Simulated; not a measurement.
# Metal on semiconductor: Si/CaF2/NiSi2, part 2 of 5

Aim: where the metal's Fermi level sits in the semiconductor's gap in Si/CaF2/NiSi2, and what the stack passes. The semiconductor is Si diamond(111), undoped, with its far face capped by hydrogen, and the metal is NiSi2 fluorite(111), with CaF2 fluorite(111) between them (whole trilayers). After relaxation the nearest pair at the metal is Si–F at 3.74 Å, at a slant, too long for a bond. The common net has a side of 3.868 Å, which strains the semiconductor by +0.0 %, the layer between by -0.7 % and the metal by +0.7 %, against typed lattice constants near PBE's. The first steps treat the bulk crystals alone.

PBE DFT, plane waves, PAW files (the session's first sound run).

So far. Step 2 (Layer spacing of the electrode, 6 atoms, electrode Si …): Little changed from the start: no atom moved by 0.005 Å and no cell edge by 0.1 %.

## (4) Relaxing the interfaces

System of this step: Si/CaF2/NiSi2. The cell holds 21 atoms: 9 Si, 6 F, 3 Ca, 2 Ni and 1 H. Cell: a = 3.868 Å, b = 3.868 Å, c = 37.197 Å, α = 90.0°, β = 90.0°, γ = 120.0°. Vacuum lies along c.

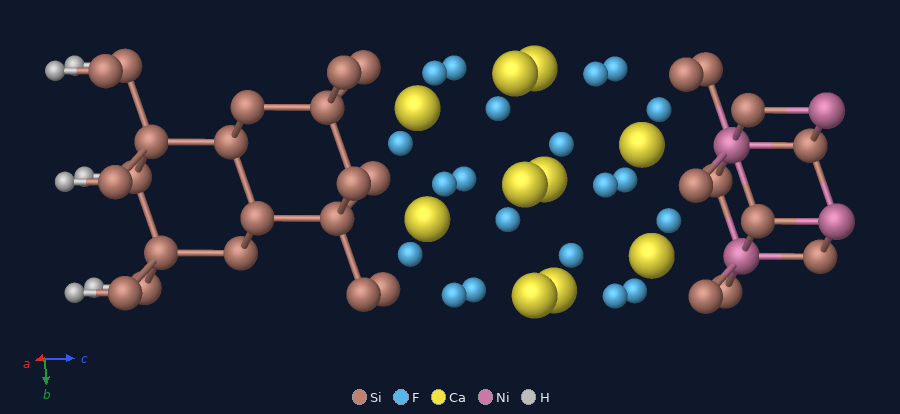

The cell of this step (silicon pink, fluorine blue, calcium yellow, nickel pink, hydrogen light grey). Bonds to atoms that aren't drawn are left out. 1×2×1 cells are drawn. Some periodic images of atoms are drawn too.

The bonds at the contact set its dipole, and with it the barrier heights, so the interface is relaxed first in a short slab. The dipole correction removes the field between the unlike outer faces.

The input, input.yaml:

```yaml
crystal:
  lattice:
    - [3.868, 0.0, 0.0]
    - [-1.934, 3.3497862618, 0.0]
    - [0.0, 0.0, 37.1972788369]
  atoms:
    - { symbol: Si, position: [0.0, 0.0, 0.2150694957] }
    - { symbol: Si, position: [0.33333333, 0.66666667, 0.2362943951] }
    - { symbol: Si, position: [0.33333333, 0.66666667, 0.2999690934] }
    - { symbol: Si, position: [0.66666667, 0.33333333, 0.3211939929] }
    - { symbol: Si, position: [0.66666667, 0.33333333, 0.3848686912] }
    - { symbol: Si, position: [0.0, 0.0, 0.4060935906] }
    - { symbol: F, position: [0.33333333, 0.66666667, 0.4356656463] }
    - { symbol: Ca, position: [0.66666667, 0.33333333, 0.4571544079] }
    - { symbol: F, position: [0.0, 0.0, 0.4786431695] }
    - { symbol: F, position: [0.66666667, 0.33333333, 0.5216206927] }
    - { symbol: Ca, position: [0.0, 0.0, 0.5431094543] }
    - { symbol: F, position: [0.33333333, 0.66666667, 0.5645982159] }
    - { symbol: F, position: [0.0, 0.0, 0.6075757391] }
    - { symbol: Ca, position: [0.33333333, 0.66666667, 0.6290645007] }
    - { symbol: F, position: [0.66666667, 0.33333333, 0.6505532623] }
    - { symbol: Si, position: [0.0, 0.0, 0.680125318] }
    - { symbol: Ni, position: [0.33333333, 0.66666667, 0.7010863552] }
    - { symbol: Si, position: [0.66666667, 0.33333333, 0.7220473925] }
    - { symbol: Si, position: [0.33333333, 0.66666667, 0.7639694671] }
    - { symbol: Ni, position: [0.66666667, 0.33333333, 0.7849305043] }
    - { symbol: H, position: [0.0, 0.0, 0.1747439652] }
kpoints:
  mp_grid: { grid: [8, 8, 1] }
scf:
  occupations: { method: fermi_dirac, width: 0.1 }
  max_iter: 150
hamiltonian:
  xc: pbe
efield:
  axis: 3
  dipole_correction: true
relax:
  f_tol: 0.04
  max_steps: 60
output:
  forces: true
```

Run with:

```bash
$ dft run input.yaml --threads 8 --pin off --max-ram 24576MiB --backend cpu --events-out ev --progress --plain --runs-dir out
```

Numbers of over 12 decimals in the logs are rounded to 6 here.

What it wrote:

```text
[...]
Crystal: 21 atoms, lattice volume = 481.964 Å³
Basis set: ecut = 420 eV, 9497 PW (Γ), exchange–correlation on 54×54×500 points (8 copies of the dense FFT grid, shifted against one another)
Bands: 94, of which v1, the nominal top of the filled ones, is band 73 counted from 1 (72 counted from 0)
Symmetry: 6 space group operations
[...]
k-points: 10 of 64 (time reversal used)
[...]
SCF iter   1: F=—  HF=-27730.866755 eV  |F-HF|=—  |Δ(HF+E_count)|=         —  Δρ=1.51e-2  dr2=8.59e0  ethr=1.77e-3  p=-0.037 e·Å  D=-1.41e-2 V/Å  ΔV_dip=0.52 eV  dr2_dipole=6.23e0  V_vac-E_F(+/−)=4.39/3.87 eV  ⟨swp⟩=12.8  Hψ=5858  notcnv=0  defer=37
efield: sawtooth ramp at fractional position 0.9298 (placed from the atoms, in the widest stretch of the axis that holds none; the zero of the levels goes with the place), width 0.1000; the density the first Hamiltonian is built on has a dipole p = -0.037 e·Å; the dipole correction subtracts the counter field D = -1.41e-2 V/Å, which shifts the + side's vacuum level by +0.52 eV against the − side's; the planar-averaged density in the ramp window peaks in size at 4.6e-5 e/Å³
[...]
SCF iter   2: F=—  HF=-27730.698552 eV  |F-HF|=—  |Δ(HF+E_count)|=   1.68e-1  Δρ=4.82e-3  dr2=3.93e-1  ethr=1.77e-3  p=0.089 e·Å  D=3.34e-2 V/Å  ΔV_dip=-1.24 eV  dr2_dipole=1.26e-2  V_vac-E_F(+/−)=3.96/5.21 eV  ⟨swp⟩=3.3  Hψ=1300  notcnv=0  defer=75
[...]
SCF iter   9: F=-27730.683893 eV  HF=-27730.683897 eV  |F-HF|=4.06e-6  |Δ(HF+E_count)|=   1.61e-5  Δρ=3.57e-5  dr2=6.28e-6  ethr=1.57e-8  p=0.037 e·Å  D=1.40e-2 V/Å  ΔV_dip=-0.52 eV  dr2_dipole=5.61e-7  V_vac-E_F(+/−)=3.96/4.48 eV  ⟨swp⟩=4.0  Hψ=2878  notcnv=0
WARN: efield: at this solve's end the planar-averaged density reaches 1.12e-5 e/Å³ inside the ramp window [0.9030, 0.0567] (bound 1e-5 e/Å³), and -2.24e-6 e/Å³ on another of its planes; the window's nearer edge stands 4.39 Å from this solve's nearest atom along the axis. Its work functions, free energy, forces, stress, dipole, levels and responses can be off, and this figure does not tell by how much. A short vacuum, a low `basis.ecutwfc` or `basis.ecutrho_ratio` and negative occupations (`scf.occupations.method`) can put density there. See the manual's quickstart, § The vacuum guard
SCF 1 converged in 9 iterations: F = -27730.683893 eV  dr2 = 6.28e-6
[...]
relax step   1: F+E_penalty+E_count = -27730.68389260 eV  Δ(F+E_penalty+E_count) = +0.000e0 eV  max|allowed force component| = 3.137e0 eV/Å  Δτ_max = 0.0000 Å  (9 SCF iters, dr2 threshold 4.00e-5 eV, accepted)
[...]
SCF iter   1: F=—  HF=-27732.888498 eV  |F-HF|=—  |Δ(HF+E_count)|=         —  Δρ=1.03e-2  dr2=1.20e0  ethr=8.32e-4  p=0.037 e·Å  D=1.40e-2 V/Å  ΔV_dip=-0.52 eV  dr2_dipole=8.25e-2  V_vac-E_F(+/−)=3.86/4.38 eV  ⟨swp⟩=1.0  Hψ=4243  notcnv=0  defer=78
efield: sawtooth ramp at fractional position 0.9298 (handed on by an earlier solve), width 0.1000; the density the first Hamiltonian is built on has a dipole p = 0.037 e·Å; the dipole correction subtracts the counter field D = 1.40e-2 V/Å, which shifts the + side's vacuum level by -0.52 eV against the − side's; the planar-averaged density in the ramp window peaks in size at 1.8e-5 e/Å³
[...]
SCF iter   2: F=—  HF=-27732.754651 eV  |F-HF|=—  |Δ(HF+E_count)|=   1.34e-1  Δρ=7.19e-3  dr2=4.29e-1  ethr=8.27e-4  p=0.037 e·Å  D=1.41e-2 V/Å  ΔV_dip=-0.52 eV  dr2_dipole=1.11e-1  V_vac-E_F(+/−)=3.93/4.46 eV  ⟨swp⟩=3.5  Hψ=1780  notcnv=0  defer=79
[...]
SCF iter   9: F=-27732.688583 eV  HF=-27732.688589 eV  |F-HF|=5.84e-6  |Δ(HF+E_count)|=   8.01e-6  Δρ=6.90e-5  dr2=2.16e-5  ethr=6.90e-8  p=0.038 e·Å  D=1.42e-2 V/Å  ΔV_dip=-0.53 eV  dr2_dipole=3.81e-7  V_vac-E_F(+/−)=3.95/4.48 eV  ⟨swp⟩=3.0  Hψ=3509  notcnv=0
[...]
SCF 2 converged in 9 iterations: F = -27732.688583 eV  dr2 = 2.16e-5
relax step   2: F+E_penalty+E_count = -27732.68858290 eV  Δ(F+E_penalty+E_count) = -2.005e0 eV  max|allowed force component| = 1.629e0 eV/Å  Δτ_max = 0.1918 Å  (9 SCF iters, dr2 threshold 1.00e-4 eV, accepted)
[...]
SCF iter   9: F=-27733.586345 eV  HF=-27733.586383 eV  |F-HF|=3.87e-5  |Δ(HF+E_count)|=   4.64e-6  Δρ=6.44e-5  dr2=4.84e-5  ethr=6.90e-8  p=0.035 e·Å  D=1.30e-2 V/Å  ΔV_dip=-0.48 eV  dr2_dipole=3.33e-6  V_vac-E_F(+/−)=3.97/4.45 eV  ⟨swp⟩=3.0  Hψ=3665  notcnv=0
SCF 3 converged in 9 iterations: F = -27733.586345 eV  dr2 = 4.84e-5
relax step   3: F+E_penalty+E_count = -27733.58634473 eV  Δ(F+E_penalty+E_count) = -8.978e-1 eV  max|allowed force component| = 5.293e-1 eV/Å  Δτ_max = 0.1946 Å  (9 SCF iters, dr2 threshold 1.00e-4 eV, accepted)
[... from here on, the SCF cycles and remarks between the steps are left out ...]
relax step   4: F+E_penalty+E_count = -27733.96773661 eV  Δ(F+E_penalty+E_count) = -3.814e-1 eV  max|allowed force component| = 2.450e-1 eV/Å  Δτ_max = 0.1947 Å  (10 SCF iters, dr2 threshold 2.96e-5 eV, accepted)
relax step   5: F+E_penalty+E_count = -27734.20978432 eV  Δ(F+E_penalty+E_count) = -2.420e-1 eV  max|allowed force component| = 1.622e-1 eV/Å  Δτ_max = 0.1950 Å  (10 SCF iters, dr2 threshold 6.34e-6 eV, accepted)
relax step   6: F+E_penalty+E_count = -27734.40707262 eV  Δ(F+E_penalty+E_count) = -1.973e-1 eV  max|allowed force component| = 1.990e-1 eV/Å  Δτ_max = 0.2000 Å  (10 SCF iters, dr2 threshold 5.63e-6 eV, accepted)
relax step   7: F+E_penalty+E_count = -27734.57345832 eV  Δ(F+E_penalty+E_count) = -1.664e-1 eV  max|allowed force component| = 1.068e-1 eV/Å  Δτ_max = 0.2000 Å  (10 SCF iters, dr2 threshold 1.73e-5 eV, accepted)
relax step   8: F+E_penalty+E_count = -27734.67761171 eV  Δ(F+E_penalty+E_count) = -1.042e-1 eV  max|allowed force component| = 1.158e-1 eV/Å  Δτ_max = 0.2000 Å  (11 SCF iters, dr2 threshold 3.29e-6 eV, accepted)
relax step   9: F+E_penalty+E_count = -27734.74583101 eV  Δ(F+E_penalty+E_count) = -6.822e-2 eV  max|allowed force component| = 8.771e-2 eV/Å  Δτ_max = 0.1917 Å  (10 SCF iters, dr2 threshold 3.86e-6 eV, accepted)
relax step  10: F+E_penalty+E_count = -27734.78362051 eV  Δ(F+E_penalty+E_count) = -3.779e-2 eV  max|allowed force component| = 2.060e-1 eV/Å  Δτ_max = 0.1945 Å  (10 SCF iters, dr2 threshold 4.42e-6 eV, accepted)
relax step  11: F+E_penalty+E_count = -27734.79261353 eV  Δ(F+E_penalty+E_count) = -8.993e-3 eV  max|allowed force component| = 4.391e-1 eV/Å  Δτ_max = 0.1952 Å  (10 SCF iters, dr2 threshold 2.44e-5 eV, accepted)
relax step  12: F+E_penalty+E_count = -27734.81673066 eV  Δ(F+E_penalty+E_count) = -2.412e-2 eV  max|allowed force component| = 4.283e-2 eV/Å  Δτ_max = 0.1083 Å  (9 SCF iters, dr2 threshold 1.00e-4 eV, accepted)
relax step  13: F+E_penalty+E_count = -27734.81675778 eV  Δ(F+E_penalty+E_count) = -2.712e-5 eV  max|allowed force component| = 4.247e-2 eV/Å  Δτ_max = 0.0000 Å  (7 SCF iters, accepted)
relax step  14: F+E_penalty+E_count = -27734.82031504 eV  Δ(F+E_penalty+E_count) = -3.557e-3 eV  max|allowed force component| = 2.248e-2 eV/Å  Δτ_max = 0.0946 Å  (12 SCF iters, accepted)
[...]
SCF iter  12: F=-27734.821497 eV  HF=-27734.821498 eV  |F-HF|=2.30e-8  |Δ(HF+E_count)|=   3.76e-7  Δρ=3.94e-6  dr2=5.69e-8  ethr=6.90e-11  p=0.029 e·Å  D=1.08e-2 V/Å  ΔV_dip=-0.40 eV  dr2_dipole=3.52e-10  V_vac-E_F(+/−)=3.98/4.39 eV  ⟨swp⟩=3.1  Hψ=3882  notcnv=0
[...]
SCF 15 converged in 12 iterations: F = -27734.821497 eV  dr2 = 5.69e-8
relax step  15: F+E_penalty+E_count = -27734.82149749 eV  Δ(F+E_penalty+E_count) = -1.182e-3 eV  max|allowed force component| = 1.817e-2 eV/Å  Δτ_max = 0.0867 Å  (12 SCF iters, accepted)
SCF converged after 12 iterations
Free energy (F): -27734.821497 eV
[...]
Internal energy: -27734.661912 eV  (E = F + TS)
E sigma→0 (E₀):  -27734.741705 eV
Entropy (-TS):   -0.159586 eV (-7.599 meV/atom)
Fermi energy:    3.637260 eV
Dipole field:    D = 0.010761 V/Å  (p = 0.028662 e·Å, saw-weighted, corrected)
Work function:   Φ+ = 3.9757 eV (in doubt: plateau slope 1.0e-1 eV/Å)   Φ− = 4.3896 eV
Levels:          The Fermi level and band energies are counted from a zero that moves with the ramp; work functions are not
Vacuum region:   at the solve's end the planar-averaged density reaches 9.27e-4 e/Å³ inside the ramp window [0.9030, 0.0567] (bound 1e-5 e/Å³)
[...]
--- Forces (eV/Å), atoms counted from 1 ---
  atom   1  Si    -0.00000000    -0.00000000     0.00331161
  atom   2  Si     0.00000000     0.00000000     0.00172512
  atom   3  Si    -0.00000000    -0.00000000    -0.00069426
  atom   4  Si     0.00000000     0.00000000    -0.00253308
  atom   5  Si    -0.00000000    -0.00000000    -0.00171583
  atom   6  Si     0.00000000     0.00000000    -0.00268905
  atom   7  F     -0.00000000    -0.00000000     0.01304038
  atom   8  Ca     0.00000000     0.00000000    -0.01501986
  atom   9  F      0.00000000     0.00000000     0.00667094
  atom  10  F     -0.00000000    -0.00000000     0.00131768
  atom  11  Ca     0.00000000    -0.00000000     0.00358451
  atom  12  F      0.00000000     0.00000000    -0.00486767
  atom  13  F     -0.00000000    -0.00000000    -0.01098596
  atom  14  Ca    -0.00000000    -0.00000000     0.01818025
  atom  15  F      0.00000000     0.00000000    -0.01171296
  atom  16  Si     0.00000000     0.00000000    -0.00017054
  atom  17  Ni     0.00000000     0.00000000     0.00456124
  atom  18  Si     0.00000000     0.00000000     0.00173533
  atom  19  Si    -0.00000000    -0.00000000     0.00019734
  atom  20  Ni    -0.00000000    -0.00000000    -0.00265805
  atom  21  H      0.00000000     0.00000000    -0.00115624
  max |Σ_I F_I| component: 1.21e-4 eV/Å
--- Relaxed structure (15 steps of the walk, 15 accepted, 0 SCFs on fresh bases) ---
  F+E_penalty+E_count = -27734.82149749 eV   max|allowed force component| = 1.817e-2 eV/Å
  atoms:
    - { symbol: Si, position: [-3.018667592007351e-17, 0, 0.172659] }
    - { symbol: Si, position: [0.333333, 0.666667, 0.193128] }
    - { symbol: Si, position: [0.333333, 0.666667, 0.256810] }
    - { symbol: Si, position: [0.666667, 0.333333, 0.277650] }
    - { symbol: Si, position: [0.666667, 0.333333, 0.341812] }
    - { symbol: Si, position: [-3.331505858687073e-17, 0, 0.359288] }
    - { symbol: F, position: [0.333333, 0.666667, 0.439681] }
    - { symbol: Ca, position: [0.666667, 0.333333, 0.461900] }
    - { symbol: F, position: [3.532066848567734e-18, 0, 0.483605] }
    - { symbol: F, position: [0.666667, 0.333333, 0.525880] }
    - { symbol: Ca, position: [3.30954701255603e-18, 0, 0.547759] }
    - { symbol: F, position: [0.333333, 0.666667, 0.569517] }
    - { symbol: F, position: [3.016394956143418e-18, 0, 0.611814] }
    - { symbol: Ca, position: [0.333333, 0.666667, 0.633604] }
    - { symbol: F, position: [0.666667, 0.333333, 0.655528] }
    - { symbol: Si, position: [3.9972708698042914e-17, 0, 0.736284] }
    - { symbol: Ni, position: [0.333333, 0.666667, 0.754367] }
    - { symbol: Si, position: [0.666667, 0.333333, 0.773602] }
    - { symbol: Si, position: [0.333333, 0.666667, 0.818048] }
    - { symbol: Ni, position: [0.666667, 0.333333, 0.833242] }
    - { symbol: H, position: [-3.028052503754792e-17, 0, 0.132202] }
```

Run time: 92 s. Hardware: 8 threads of Intel Xeon Platinum 8375C at 2.90GHz (Ice Lake), shared host; peak memory 2 GiB.

This run has no spin polarisation although its electron count is odd.

Step by step:

```tsv
step	energy less that of the first step (eV)	largest force component (eV/Å)
1	0.0000	3.1373
2	-2.0047	1.6293
3	-2.9025	0.5293
4	-3.2838	0.2450
5	-3.5259	0.1622
6	-3.7232	0.1990
7	-3.8896	0.1068
8	-3.9937	0.1158
9	-4.0619	0.0877
10	-4.0997	0.2060
11	-4.1087	0.4391
12	-4.1328	0.0428
13	-4.1329	0.0425
14	-4.1364	0.0225
15	-4.1376	0.0182
```

The run keeps the 6 symmetry operations that it works with, so distortions that break them were not tested.

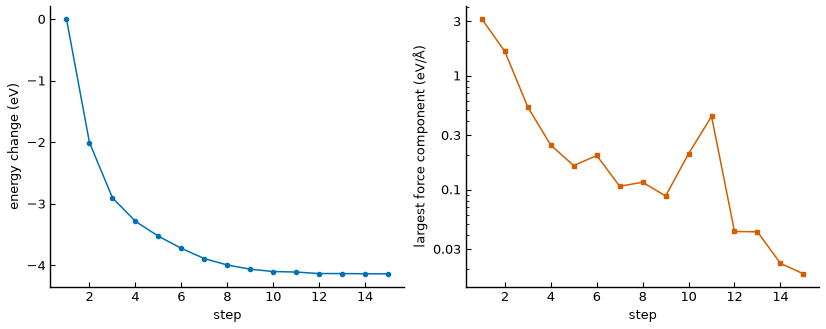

Energy and largest force along the relaxation.

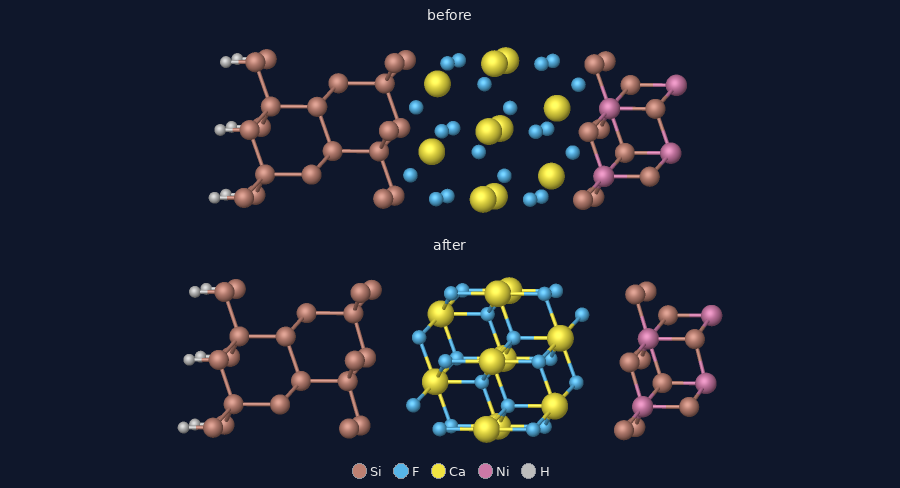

The structure before and after the relaxation, drawn at the same scale. Bonds to atoms that aren't drawn are left out.

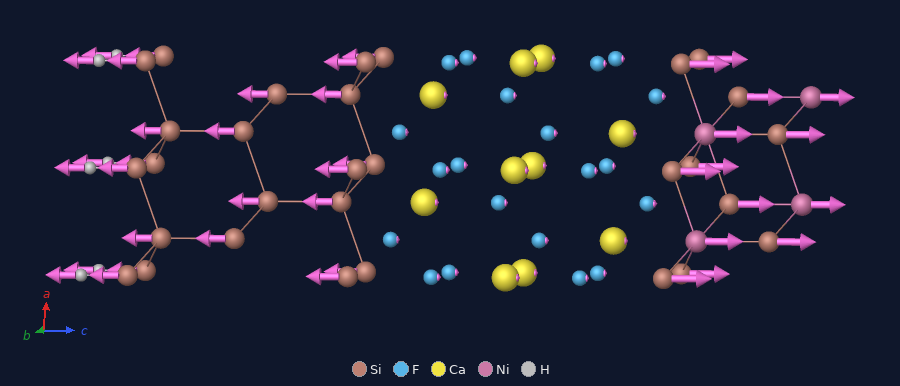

Displacements in the relaxation, scaled; the longest in the cell stands for 2.09 Å. Bonds to atoms that aren't drawn are left out. 2×1×1 cells are drawn. Some periodic images of atoms are drawn too.

The atoms that moved most (Å):

```tsv
atom	dx	dy	dz	length
Si16	0.000	0.000	2.089	2.089
Si19	0.000	0.000	2.012	2.012
Ni17	0.000	0.000	1.982	1.982
Si18	0.000	0.000	1.918	1.918
Ni20	0.000	0.000	1.797	1.797
Si6	0.000	0.000	-1.741	1.741
Si4	0.000	0.000	-1.620	1.620
Si2	0.000	0.000	-1.606	1.606
```

This step gave:

```
free energy  : -27734.8215 eV
Fermi energy : 3.637 eV
```

The largest force component on a free atom ends at 0.018 eV/Å. At one or more of this run's solves the program warned of density in the dipole ramp over its bound, where dipole, forces and levels can be off.

[end of part 2 of 5]

[Logs are printed without paths, hosts, clocks, repeated set-up lines and the standing remarks that a program may print on its own settings, such as how far it seeks lower states.]

[Hosts, paths, dates, database ids (printed as entryN), source tags and the programs' standing remarks are cut or masked in the printed files.]
